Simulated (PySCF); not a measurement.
# C2H6AlAs: core binding energies at several levels of theory, part 2 of 3

PySCF 2.14.0. Atoms count from 0.

## (6) Core holes by ΔSCF: PBE, X2C

The job: settings as JSON, then the geometry in Å.

```
{"job": {"kind": "xps", "xc": "PBE"}, "charge": 0, "multiplicity": 1}
C      1.686456    -2.072265     0.250157
C      1.447266    -0.898712     0.004675
Al     1.021251     0.954377    -0.378088
As    -1.533300     0.546220     0.084077
H      1.910526    -3.102887     0.463533
H      0.929004     1.394083    -1.907155
H      1.308780     2.030854     0.761757
H     -2.225838    -0.515761    -0.733934
H     -1.898344     0.026224     1.452843
H     -2.595469     1.616776    -0.018925
```

Level: delta-SCF UKS PBE, pcX-2 on the ionised atom, pcseg-1 elsewhere, spin-free X2C.

Output:

```text
ground state, core basis on atom 0 (C), 134 functions
  cycle   1  E = -2577.09154181  |g| = 4.68e-01
  cycle   2  E = -2576.97541499  |g| = 7.61e-01
  cycle   3  E = -2577.13960651  |g| = 2.70e-01
  cycle   4  E = -2577.15778789  |g| = 7.35e-02
  cycle   5  E = -2577.15930094  |g| = 1.79e-02
  cycle   6  E = -2577.15942766  |g| = 3.52e-03
  cycle   7  E = -2577.15943103  |g| = 5.81e-04
  cycle   8  E = -2577.15943247  |g| = 1.43e-04
  E(ground) = -2577.16334781 Eh
hole in C 1s of atom 0
  cycle   1  E = -2565.96314550  |g| = 1.52e+00
  cycle   2  E = -2561.96981071  |g| = 2.67e+00
  cycle   3  E = -2566.12735695  |g| = 7.36e-01
  cycle   4  E = -2566.14220364  |g| = 9.20e-01
  cycle   5  E = -2566.49128528  |g| = 2.82e-01
  cycle   6  E = -2566.53709764  |g| = 4.39e-02
  cycle   7  E = -2566.53837945  |g| = 1.80e-02
  cycle   8  E = -2566.53864353  |g| = 3.86e-03
  cycle   9  E = -2566.53865941  |g| = 1.44e-03
  cycle  10  E = -2566.53866212  |g| = 6.78e-04
  cycle  11  E = -2566.53866350  |g| = 3.24e-04
  E(ion) = -2566.54260426 Eh   <S^2> = 0.7810   hole on atom = 1.000   binding energy = 289.005 eV
ground state, core basis on atom 1 (C), 134 functions
  cycle   1  E = -2577.16002380  |g| = 7.69e-02
  cycle   2  E = -2577.15791076  |g| = 9.36e-02
  cycle   3  E = -2577.15821938  |g| = 8.72e-02
  cycle   4  E = -2577.16021722  |g| = 8.40e-03
  cycle   5  E = -2577.16023830  |g| = 3.61e-04
  cycle   6  E = -2577.16024127  |g| = 1.58e-04
  E(ground) = -2577.16434330 Eh
hole in C 1s of atom 1
  cycle   1  E = -2565.97999178  |g| = 1.52e+00
  cycle   2  E = -2563.15122130  |g| = 2.54e+00
  cycle   3  E = -2566.27379481  |g| = 5.84e-01
  cycle   4  E = -2566.06405383  |g| = 9.73e-01
  cycle   5  E = -2566.54224574  |g| = 1.33e-01
  cycle   6  E = -2566.54964181  |g| = 4.35e-02
  cycle   7  E = -2566.55090806  |g| = 1.19e-02
  cycle   8  E = -2566.55103230  |g| = 3.41e-03
  cycle   9  E = -2566.55105023  |g| = 1.78e-03
  cycle  10  E = -2566.55105455  |g| = 7.97e-04
  cycle  11  E = -2566.55105583  |g| = 2.07e-04
  E(ion) = -2566.55496911 Eh   <S^2> = 0.7857   hole on atom = 1.000   binding energy = 288.696 eV
ground state, core basis on atom 2 (Al), 145 functions
  cycle   1  E = -2577.19958533  |g| = 2.27e-01
  cycle   2  E = -2577.19952241  |g| = 4.11e-02
  cycle   3  E = -2577.19861524  |g| = 6.82e-02
  cycle   4  E = -2577.19942674  |g| = 3.53e-02
  cycle   5  E = -2577.19975216  |g| = 2.99e-03
  cycle   6  E = -2577.19975198  |g| = 3.07e-04
  E(ground) = -2577.20317724 Eh
hole in Al 1s of atom 2
  cycle   1  E = -2518.71797450  |g| = 4.04e+00
  cycle   2  E = -2518.40537238  |g| = 2.31e+00
  cycle   3  E = -2518.66342173  |g| = 1.30e+00
  cycle   4  E = -2519.32954694  |g| = 8.68e-01
  cycle   5  E = -2519.70983521  |g| = 2.73e-01
  cycle   6  E = -2519.75153455  |g| = 7.64e-02
  cycle   7  E = -2519.75514969  |g| = 2.30e-02
  cycle   8  E = -2519.75558711  |g| = 4.85e-03
  cycle   9  E = -2519.75560349  |g| = 1.30e-03
  cycle  10  E = -2519.75560265  |g| = 4.56e-04
  E(ion) = -2519.75900007 Eh   <S^2> = 0.7515   hole on atom = 1.000   binding energy = 1563.136 eV
hole in Al 2p of atom 2
  cycle   1  E = -2573.99481479  |g| = 1.08e+00
  cycle   2  E = -2573.58644028  |g| = 1.21e+00
  cycle   3  E = -2573.94118241  |g| = 7.67e-01
  cycle   4  E = -2574.25511562  |g| = 2.31e-01
  cycle   5  E = -2574.27809832  |g| = 9.57e-02
  cycle   6  E = -2574.28339141  |g| = 2.60e-02
  cycle   7  E = -2574.28391572  |g| = 4.86e-03
  cycle   8  E = -2574.28393214  |g| = 9.96e-04
  cycle   9  E = -2574.28393089  |g| = 3.19e-04
  E(ion) = -2574.28730787 Eh   <S^2> = 0.7520   hole on atom = 1.003   binding energy = 79.345 eV
  2p3/2 = 79.059 eV   2p1/2 = 79.516 eV
```

Wall time 11 s (1 thread of Arm Neoverse V1, shared host); peak memory 0.49 GiB.

The holes in one table. −ε is the ground-state orbital energy:

| hole | stands for | environment | ΔSCF (eV; 2p as the shell's mean) | −ε (eV) | ⟨S²⟩ |
| --- | --- | --- | --- | --- | --- |
| C1s on C0 | C0 | terminal alkyne carbon | 289.01 | 268.8 | 0.781 |
| C1s on C1 | C1 | alkyne carbon | 288.70 | 268.3 | 0.786 |
| Al1s on Al2 | Al2 | aluminium bonded to C, As, 2 H | 1563.14 | 1508.9 | 0.751 |
| Al2p on Al2 | Al2 | aluminium bonded to C, As, 2 H | 79.21 | 68.1 | 0.752 |

With the spin-orbit splitting: Al2 2p3/2 79.06, 2p1/2 79.52 eV. The table gives each 2p level as the mean over the whole 2p shell (two parts 2p3/2, one part 2p1/2), which differs a little from the single hole in the log.

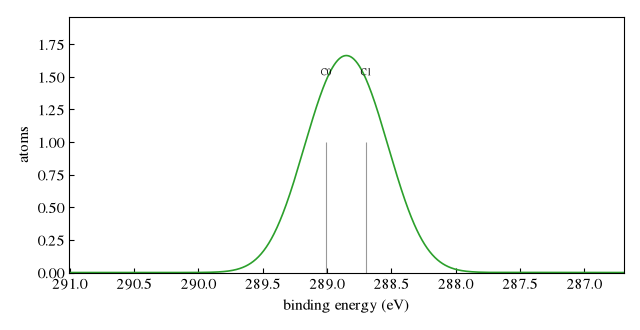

The C1s photoelectron lines, weighted by the number of atoms. Lines are broadened to a width of 0.60 eV (Gaussian).

## (7) Core holes by ΔSCF: HF, X2C

Same as in step 6 but for these lines:

```diff
@@ -1,2 +1,2 @@
-{"job": {"kind": "xps", "xc": "PBE"}, "charge": 0, "multiplicity": 1}
+{"job": {"kind": "xps", "xc": "HF"}, "charge": 0, "multiplicity": 1}
 C      1.686456    -2.072265     0.250157
```

Method: delta-SCF UKS HF, pcX-2 on the ionised atom, pcseg-1 elsewhere, spin-free X2C.

Output:

```text
ground state, core basis on atom 0 (C), 134 functions
  cycle   1  E = -2574.86952173  |g| = 3.36e-01
  cycle   2  E = -2574.91928221  |g| = 1.17e-01
  cycle   3  E = -2574.92366134  |g| = 7.08e-02
  cycle   4  E = -2574.92514071  |g| = 1.32e-02
  cycle   5  E = -2574.92520105  |g| = 2.65e-03
  cycle   6  E = -2574.92520521  |g| = 8.86e-04
  cycle   7  E = -2574.92520594  |g| = 3.78e-04
  E(ground) = -2574.92520594 Eh
hole in C 1s of atom 0
  cycle   1  E = -2563.70021772  |g| = 1.49e+00
  cycle   2  E = -2563.94285622  |g| = 9.69e-01
  cycle   3  E = -2564.25383306  |g| = 2.06e-01
  cycle   4  E = -2564.27280732  |g| = 5.35e-02
  cycle   5  E = -2564.27514623  |g| = 2.71e-02
  cycle   6  E = -2564.27761376  |g| = 2.40e-02
  cycle   7  E = -2564.28198780  |g| = 2.01e-02
  cycle   8  E = -2564.28600298  |g| = 1.50e-02
  cycle   9  E = -2564.28613599  |g| = 7.55e-03
  cycle  10  E = -2564.28637373  |g| = 1.34e-03
  cycle  11  E = -2564.28637998  |g| = 3.69e-04
  E(ion) = -2564.28637998 Eh   <S^2> = 1.1864   hole on atom = 1.000   binding energy = 289.497 eV
ground state, core basis on atom 1 (C), 134 functions
  cycle   1  E = -2574.92748448  |g| = 2.74e-02
  cycle   2  E = -2574.92757257  |g| = 8.78e-03
  cycle   3  E = -2574.92758619  |g| = 5.62e-03
  cycle   4  E = -2574.92759392  |g| = 3.21e-04
  E(ground) = -2574.92759392 Eh
hole in C 1s of atom 1
  cycle   1  E = -2563.72765263  |g| = 1.49e+00
  cycle   2  E = -2563.93399194  |g| = 9.94e-01
  cycle   3  E = -2564.26901342  |g| = 2.34e-01
  cycle   4  E = -2564.29247833  |g| = 4.97e-02
  cycle   5  E = -2564.29469905  |g| = 2.69e-02
  cycle   6  E = -2564.29706494  |g| = 2.54e-02
  cycle   7  E = -2564.30102245  |g| = 2.35e-02
  cycle   8  E = -2564.30715241  |g| = 2.94e-02
  cycle   9  E = -2564.30815322  |g| = 1.08e-02
  cycle  10  E = -2564.30889748  |g| = 1.26e-03
  cycle  11  E = -2564.30889680  |g| = 1.25e-03
  cycle  12  E = -2564.30890314  |g| = 1.99e-04
  E(ion) = -2564.30890314 Eh   <S^2> = 1.2813   hole on atom = 1.000   binding energy = 288.949 eV
ground state, core basis on atom 2 (Al), 145 functions
  cycle   1  E = -2574.96743492  |g| = 6.29e-02
  cycle   2  E = -2574.96760848  |g| = 6.47e-03
  cycle   3  E = -2574.96761698  |g| = 3.17e-03
  cycle   4  E = -2574.96761953  |g| = 9.24e-04
  cycle   5  E = -2574.96761982  |g| = 2.54e-04
  E(ground) = -2574.96761982 Eh
hole in Al 1s of atom 2
  cycle   1  E = -2516.39630459  |g| = 3.96e+00
  cycle   2  E = -2517.29753640  |g| = 9.69e-01
  cycle   3  E = -2517.38819567  |g| = 1.20e-01
  cycle   4  E = -2517.39204840  |g| = 7.18e-02
  cycle   5  E = -2517.39468915  |g| = 6.81e-03
  cycle   6  E = -2517.39472515  |g| = 2.71e-03
  cycle   7  E = -2517.39473548  |g| = 1.42e-03
  cycle   8  E = -2517.39474168  |g| = 8.01e-04
  cycle   9  E = -2517.39474461  |g| = 4.85e-04
  E(ion) = -2517.39474461 Eh   <S^2> = 0.7543   hole on atom = 1.000   binding energy = 1566.638 eV
hole in Al 2p of atom 2
  cycle   1  E = -2571.78749226  |g| = 1.06e+00
  cycle   2  E = -2572.03314675  |g| = 3.57e-01
  cycle   3  E = -2572.05995880  |g| = 8.14e-02
  cycle   4  E = -2572.06275972  |g| = 3.07e-02
  cycle   5  E = -2572.06330276  |g| = 5.05e-03
  cycle   6  E = -2572.06334424  |g| = 2.78e-03
  cycle   7  E = -2572.06336395  |g| = 1.51e-03
  cycle   8  E = -2572.06337304  |g| = 5.11e-04
  cycle   9  E = -2572.06337401  |g| = 2.71e-04
  E(ion) = -2572.06337401 Eh   <S^2> = 0.7581   hole on atom = 1.003   binding energy = 79.029 eV
  2p3/2 = 78.853 eV   2p1/2 = 79.255 eV
```

It took 15 s on 1 thread of Arm Neoverse V1, shared host; peak memory 0.6 GiB.

The holes in one table. −ε is the ground-state orbital energy:

| hole | stands for | environment | ΔSCF (eV; 2p as the shell's mean) | −ε (eV) | ⟨S²⟩ |
| --- | --- | --- | --- | --- | --- |
| C1s on C0 | C0 | terminal alkyne carbon | 289.50 (doubtful) | 305.4 | 1.186 |
| C1s on C1 | C1 | alkyne carbon | 288.95 (doubtful) | 304.8 | 1.281 |
| Al1s on Al2 | Al2 | aluminium bonded to C, As, 2 H | 1566.64 | 1593.8 | 0.754 |
| Al2p on Al2 | Al2 | aluminium bonded to C, As, 2 H | 78.99 | 86.5 | 0.758 |

Doubtful: the ion did not converge, its hole moved, or its ⟨S²⟩ is well above 0.75.

With the spin-orbit splitting: Al2 2p3/2 78.85, 2p1/2 79.25 eV. The table gives each 2p level as the mean over the whole 2p shell (two parts 2p3/2, one part 2p1/2), which differs a little from the single hole in the log.

## (8) Core-electron binding energies: SCAN, X2C

Same as in step 7 but for these lines:

```diff
@@ -1,2 +1,2 @@
-{"job": {"kind": "xps", "xc": "HF"}, "charge": 0, "multiplicity": 1}
+{"job": {"kind": "xps", "basis": "pcX-1"}, "charge": 0, "multiplicity": 1}
 C      1.686456    -2.072265     0.250157
```

Level: delta-SCF UKS SCAN, pcX-1 on the ionised atom, pcseg-1 elsewhere, spin-free X2C.

Output:

```text
ground state, core basis on atom 0 (C), 113 functions
  cycle   1  E = -2577.87218018  |g| = 4.43e-01
  cycle   2  E = -2577.80486716  |g| = 6.34e-01
  cycle   3  E = -2577.91146291  |g| = 2.67e-01
  cycle   4  E = -2577.93088631  |g| = 4.07e-02
  cycle   5  E = -2577.93137632  |g| = 8.70e-03
  cycle   6  E = -2577.93141330  |g| = 2.36e-03
  cycle   7  E = -2577.93141523  |g| = 6.78e-04
  cycle   8  E = -2577.93141471  |g| = 1.11e-04
  E(ground) = -2577.86721877 Eh
hole in C 1s of atom 0
  cycle   1  E = -2566.70188102  |g| = 1.50e+00
  cycle   2  E = -2563.67366867  |g| = 2.41e+00
  cycle   3  E = -2567.00874647  |g| = 5.91e-01
  cycle   4  E = -2567.05585416  |g| = 6.80e-01
  cycle   5  E = -2567.24711519  |g| = 2.47e-01
  cycle   6  E = -2567.27781592  |g| = 3.66e-02
  cycle   7  E = -2567.27896870  |g| = 1.34e-02
  cycle   8  E = -2567.27929769  |g| = 7.74e-03
  cycle   9  E = -2567.27945224  |g| = 5.05e-03
  cycle  10  E = -2567.27952214  |g| = 2.16e-03
  cycle  11  E = -2567.27953122  |g| = 8.48e-04
  cycle  12  E = -2567.27953445  |g| = 4.26e-04
  E(ion) = -2567.21478938 Eh   <S^2> = 0.8398   hole on atom = 1.000   binding energy = 289.867 eV
ground state, core basis on atom 1 (C), 113 functions
  cycle   1  E = -2577.92911763  |g| = 6.98e-02
  cycle   2  E = -2577.91969435  |g| = 1.99e-01
  cycle   3  E = -2577.93026606  |g| = 9.01e-03
  cycle   4  E = -2577.93028870  |g| = 3.49e-03
  cycle   5  E = -2577.93029357  |g| = 6.68e-04
  cycle   6  E = -2577.93029249  |g| = 1.31e-04
  E(ground) = -2577.86599613 Eh
hole in C 1s of atom 1
  cycle   1  E = -2566.71804590  |g| = 1.50e+00
  cycle   2  E = -2565.44738328  |g| = 2.00e+00
  cycle   3  E = -2567.13859403  |g| = 5.51e-01
  cycle   4  E = -2567.21851867  |g| = 3.69e-01
  cycle   5  E = -2567.27383424  |g| = 1.53e-01
  cycle   6  E = -2567.29053933  |g| = 2.48e-02
  cycle   7  E = -2567.29139187  |g| = 1.34e-02
  cycle   8  E = -2567.29194424  |g| = 9.41e-03
  cycle   9  E = -2567.29231908  |g| = 5.07e-03
  cycle  10  E = -2567.29237379  |g| = 2.52e-03
  cycle  11  E = -2567.29238558  |g| = 1.08e-03
  cycle  12  E = -2567.29238779  |g| = 2.97e-04
  E(ion) = -2567.22724004 Eh   <S^2> = 0.8721   hole on atom = 1.000   binding energy = 289.495 eV
ground state, core basis on atom 2 (Al), 125 functions
  cycle   1  E = -2578.00571885  |g| = 1.59e-01
  cycle   2  E = -2578.00220185  |g| = 1.26e-01
  cycle   3  E = -2577.99884674  |g| = 1.64e-01
  cycle   4  E = -2578.00635548  |g| = 1.36e-02
  cycle   5  E = -2578.00639087  |g| = 3.21e-03
  cycle   6  E = -2578.00639556  |g| = 4.57e-04
  E(ground) = -2577.90405545 Eh
hole in Al 1s of atom 2
  cycle   1  E = -2519.43886295  |g| = 3.97e+00
  cycle   2  E = -2519.54344777  |g| = 1.99e+00
  cycle   3  E = -2519.73689504  |g| = 1.05e+00
  cycle   4  E = -2520.20978361  |g| = 6.45e-01
  cycle   5  E = -2520.42991691  |g| = 1.71e-01
  cycle   6  E = -2520.44767575  |g| = 4.15e-02
  cycle   7  E = -2520.44874432  |g| = 1.34e-02
  cycle   8  E = -2520.44887786  |g| = 3.34e-03
  cycle   9  E = -2520.44889234  |g| = 8.84e-04
  cycle  10  E = -2520.44889243  |g| = 3.87e-04
  E(ion) = -2520.35120073 Eh   <S^2> = 0.7522   hole on atom = 1.000   binding energy = 1566.093 eV
hole in Al 2p of atom 2
  cycle   1  E = -2574.77390178  |g| = 1.07e+00
  cycle   2  E = -2574.58707566  |g| = 1.01e+00
  cycle   3  E = -2574.81553366  |g| = 6.42e-01
  cycle   4  E = -2575.04625167  |g| = 1.59e-01
  cycle   5  E = -2575.05721489  |g| = 6.81e-02
  cycle   6  E = -2575.06001367  |g| = 1.68e-02
  cycle   7  E = -2575.06021759  |g| = 4.97e-03
  cycle   8  E = -2575.06023323  |g| = 1.13e-03
  cycle   9  E = -2575.06023225  |g| = 3.05e-04
  E(ion) = -2574.96490696 Eh   <S^2> = 0.7519   hole on atom = 1.003   binding energy = 79.978 eV
  2p3/2 = 79.568 eV   2p1/2 = 80.096 eV
```

It took 14 s on 1 thread of Arm Neoverse V1, shared host; peak memory 0.44 GiB.

Binding energies by hole, beside the orbital energy of the ground state; the difference holds orbital relaxation and, for a density functional, its self-interaction error:

| hole | stands for | environment | ΔSCF (eV; 2p as the shell's mean) | −ε (eV) | ⟨S²⟩ |
| --- | --- | --- | --- | --- | --- |
| C1s on C0 | C0 | terminal alkyne carbon | 289.87 | 273.2 | 0.840 |
| C1s on C1 | C1 | alkyne carbon | 289.50 (doubtful) | 272.7 | 0.872 |
| Al1s on Al2 | Al2 | aluminium bonded to C, As, 2 H | 1566.09 | 1517.6 | 0.752 |
| Al2p on Al2 | Al2 | aluminium bonded to C, As, 2 H | 79.74 | 70.2 | 0.752 |

Doubtful: the ion did not converge, its hole moved, or its ⟨S²⟩ is well above 0.75.

With the spin-orbit splitting: Al2 2p3/2 79.57, 2p1/2 80.10 eV. The table gives each 2p level as the mean over the whole 2p shell (two parts 2p3/2, one part 2p1/2), which differs a little from the single hole in the log.

## (9) Core holes by ΔSCF: SCAN, X2C

Same as in step 8 but for these lines:

```diff
@@ -1,2 +1,2 @@
-{"job": {"kind": "xps", "basis": "pcX-1"}, "charge": 0, "multiplicity": 1}
+{"job": {"kind": "xps", "basis": "def2-TZVP"}, "charge": 0, "multiplicity": 1}
 C      1.686456    -2.072265     0.250157
```

Level: delta-SCF UKS SCAN, def2-TZVP on the ionised atom, pcseg-1 elsewhere, spin-free X2C.

Output:

```text
ground state, core basis on atom 0 (C), 120 functions
  cycle   1  E = -2577.88649934  |g| = 4.55e-01
  cycle   2  E = -2577.80409787  |g| = 6.74e-01
  cycle   3  E = -2577.93179793  |g| = 2.55e-01
  cycle   4  E = -2577.94942313  |g| = 4.88e-02
  cycle   5  E = -2577.95013125  |g| = 9.26e-03
  cycle   6  E = -2577.95016186  |g| = 2.52e-03
  cycle   7  E = -2577.95016545  |g| = 7.82e-04
  cycle   8  E = -2577.95016560  |g| = 1.09e-04
  E(ground) = -2577.88640413 Eh
hole in C 1s of atom 0
  cycle   1  E = -2566.71933075  |g| = 1.46e+00
  cycle   2  E = -2563.61523778  |g| = 2.28e+00
  cycle   3  E = -2566.97428761  |g| = 6.23e-01
  cycle   4  E = -2567.09743952  |g| = 6.19e-01
  cycle   5  E = -2567.24260363  |g| = 2.82e-01
  cycle   6  E = -2567.28230518  |g| = 4.01e-02
  cycle   7  E = -2567.28369895  |g| = 1.44e-02
  cycle   8  E = -2567.28405122  |g| = 8.14e-03
  cycle   9  E = -2567.28422930  |g| = 5.62e-03
  cycle  10  E = -2567.28432453  |g| = 2.56e-03
  cycle  11  E = -2567.28434027  |g| = 1.09e-03
  cycle  12  E = -2567.28434269  |g| = 5.69e-04
  cycle  13  E = -2567.28434224  |g| = 2.06e-04
  E(ion) = -2567.21956469 Eh   <S^2> = 0.8392   hole on atom = 1.000   binding energy = 290.259 eV
ground state, core basis on atom 1 (C), 120 functions
  cycle   1  E = -2577.95140083  |g| = 3.97e-02
  cycle   2  E = -2577.94848834  |g| = 1.11e-01
  cycle   3  E = -2577.95177966  |g| = 7.29e-03
  cycle   4  E = -2577.95179740  |g| = 1.36e-03
  cycle   5  E = -2577.95180054  |g| = 4.46e-04
  E(ground) = -2577.88776774 Eh
hole in C 1s of atom 1
  cycle   1  E = -2566.73810156  |g| = 1.46e+00
  cycle   2  E = -2565.41165322  |g| = 1.86e+00
  cycle   3  E = -2567.11028731  |g| = 5.84e-01
  cycle   4  E = -2567.23813970  |g| = 3.25e-01
  cycle   5  E = -2567.27514048  |g| = 1.81e-01
  cycle   6  E = -2567.29624456  |g| = 2.57e-02
  cycle   7  E = -2567.29705317  |g| = 1.26e-02
  cycle   8  E = -2567.29751738  |g| = 9.29e-03
  cycle   9  E = -2567.29792388  |g| = 5.13e-03
  cycle  10  E = -2567.29801320  |g| = 2.76e-03
  cycle  11  E = -2567.29802308  |g| = 1.22e-03
  cycle  12  E = -2567.29802713  |g| = 5.69e-04
  cycle  13  E = -2567.29802732  |g| = 1.37e-04
  E(ion) = -2567.23288754 Eh   <S^2> = 0.8662   hole on atom = 1.000   binding energy = 289.934 eV
ground state, core basis on atom 2 (Al), 122 functions
  cycle   1  E = -2577.97057546  |g| = 4.13e-02
  cycle   2  E = -2577.96912404  |g| = 7.99e-02
  cycle   3  E = -2577.97067903  |g| = 2.67e-02
  cycle   4  E = -2577.97086203  |g| = 1.19e-03
  cycle   5  E = -2577.97086359  |g| = 8.32e-04
  cycle   6  E = -2577.97086154  |g| = 1.16e-04
  E(ground) = -2577.86972047 Eh
hole in Al 1s of atom 2
  cycle   1  E = -2519.39042268  |g| = 2.90e+00
  cycle   2  E = -2519.44971673  |g| = 1.71e+00
  cycle   3  E = -2519.68485731  |g| = 9.82e-01
  cycle   4  E = -2520.22021051  |g| = 4.13e-01
  cycle   5  E = -2520.30029775  |g| = 1.41e-01
  cycle   6  E = -2520.31287035  |g| = 3.05e-02
  cycle   7  E = -2520.31350445  |g| = 8.59e-03
  cycle   8  E = -2520.31355900  |g| = 2.31e-03
  cycle   9  E = -2520.31356287  |g| = 7.20e-04
  cycle  10  E = -2520.31356487  |g| = 3.61e-04
  E(ion) = -2520.21681029 Eh   <S^2> = 0.7520   hole on atom = 1.000   binding energy = 1568.816 eV
hole in Al 2p of atom 2
  cycle   1  E = -2574.73809651  |g| = 1.05e+00
  cycle   2  E = -2574.53266836  |g| = 9.75e-01
  cycle   3  E = -2574.73390589  |g| = 6.89e-01
  cycle   4  E = -2575.00560762  |g| = 1.51e-01
  cycle   5  E = -2575.01656626  |g| = 6.09e-02
  cycle   6  E = -2575.01874943  |g| = 1.60e-02
  cycle   7  E = -2575.01893838  |g| = 4.23e-03
  cycle   8  E = -2575.01895304  |g| = 1.03e-03
  cycle   9  E = -2575.01895207  |g| = 3.09e-04
  E(ion) = -2574.92512940 Eh   <S^2> = 0.7520   hole on atom = 1.003   binding energy = 80.126 eV
  2p3/2 = 79.722 eV   2p1/2 = 80.244 eV
```

Wall time 16 s (1 thread of Arm Neoverse V1, shared host); peak memory 0.44 GiB.

Binding energies by hole, beside the orbital energy of the ground state; the difference holds orbital relaxation and, for a density functional, its self-interaction error:

| hole | stands for | environment | ΔSCF (eV; 2p as the shell's mean) | −ε (eV) | ⟨S²⟩ |
| --- | --- | --- | --- | --- | --- |
| C1s on C0 | C0 | terminal alkyne carbon | 290.26 | 273.2 | 0.839 |
| C1s on C1 | C1 | alkyne carbon | 289.93 (doubtful) | 272.7 | 0.866 |
| Al1s on Al2 | Al2 | aluminium bonded to C, As, 2 H | 1568.82 | 1518.3 | 0.752 |
| Al2p on Al2 | Al2 | aluminium bonded to C, As, 2 H | 79.90 | 70.2 | 0.752 |

Doubtful: the ion did not converge, its hole moved, or its ⟨S²⟩ is well above 0.75.

With the spin-orbit splitting: Al2 2p3/2 79.72, 2p1/2 80.24 eV. The table gives each 2p level as the mean over the whole 2p shell (two parts 2p3/2, one part 2p1/2), which differs a little from the single hole in the log.

(Continued in part 3 of 3.)
